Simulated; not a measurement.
# Phonon branches of CCl

A single layer of CCl with a hexagonal cell, 4.0 Å from its lowest to its highest nuclei, a = 2.843 Å in the plane. The plot shows phonons computed with LDA by linear response on a 6 × 6 × 1 mesh of wavevectors (a plane-wave cutoff of 420 eV and 12 × 12 × 1 k-points).

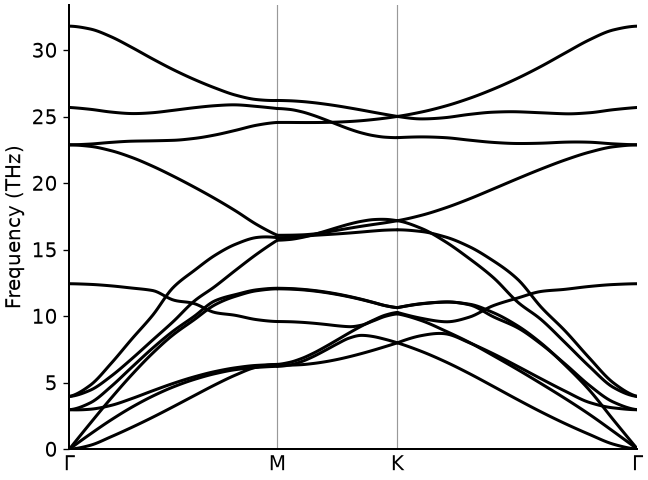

With four atoms in the primitive cell there are 12 branches, three of them acoustic. On the lines shown the spectrum ends at 31.80 THz, at Γ.

The run (DFPT phonons, LDA, CCl, 4 atoms, k-mesh 12×12×1, cutoff 420 eV, q-mesh 6×6×1) took 9 min on 4 threads of Arm Neoverse V2, shared host.
